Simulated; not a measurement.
## InHBrClO (charge +1): single-point calculation

- system: InHBrClO, charge +1, multiplicity 2
- method: B2PLYP/3-21G, UKS

The run did not end well. The geometry comes from this level: PBE0-D4/def2-TZVP.

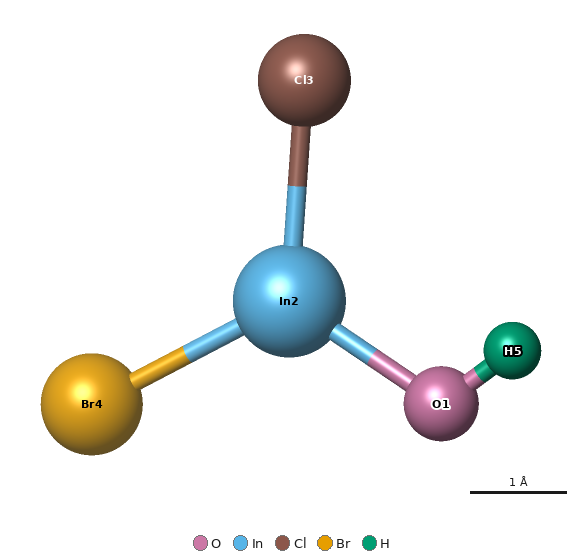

**Figure 1.** The structure (ball-and-stick view, seen at a tilt; atoms are numbered from 1 in the order of the input). Sticks mark near contacts.

Input file:
```yaml
crystal:
  periodic: [false, false, false]
  atoms:
    - {symbol: O, position_ang: [-0.257200, 1.542400, 0.012700]}
    - {symbol: In, position_ang: [-0.101800, -0.408900, -0.122800]}
    - {symbol: Cl, position_ang: [1.719700, -1.431600, 0.864100]}
    - {symbol: Br, position_ang: [-1.787800, -1.699000, -1.298800]}
    - {symbol: H, position_ang: [0.477100, 1.923400, 0.503400]}
basis:
  gaussian: {orbitals: 3-21G.json, initial_orbitals: start.molden, maximum_overlap: true}
total_charge: 1
magnetization: {spin_polarized: true, initial_magnetization: 1}
hamiltonian: {xc: {name: B2PLYP}}
```

Hardware: 1 thread of Intel Xeon (Sapphire Rapids), 64 GiB of memory available, shared host.

Command:
```bash
dft run in.yaml --threads 1 --pin off --max-ram 2610MiB --events-out events.jsonl --progress --plain --runs-dir runs
```

What the program printed:
```
Functional definition: B2PLYP
  name "B2PLYP"
  parameter a = 0.53
  parameter c = 0.27
  exchange = (1 - a)*b88_x + a*exact_x
  correlation = (1 - c)*lyp_c + c*(mp2_os + mp2_ss)
these checks for a lower state are left out or cut short: stability, starts, cluster_reference, orbital_swaps, neighbouring_geometries, increment
843 factors; integrals over basis functions are off by at most 4.0e-4 eV
mean field evaluation 1: about -239759.5100 eV, gradient 1.1e1 eV
mean field evaluation 2: about -239759.7332 eV, gradient 1.1e1 eV
mean field evaluation 4: about -239760.5734 eV, gradient 1.9e0 eV
mean field evaluation 8: about -239760.6656 eV, gradient 1.6e0 eV
mean field evaluation 16: about -239760.3993 eV, gradient 8.0e-1 eV
mean field evaluation 32: about -239760.5016 eV, gradient 3.0e0 eV
Error: no stationary point was reached in which each spin's given orbitals stay at least half filled
```

What the run reported:

| quantity | value |
| --- | --- |
| outcome | ended with an error |
| wall time | 33 s |
| peak memory | 0.31 GiB |

Diagnosis:

The run ended with an error: “no stationary point was reached in which each spin's given orbitals stay at least half filled”
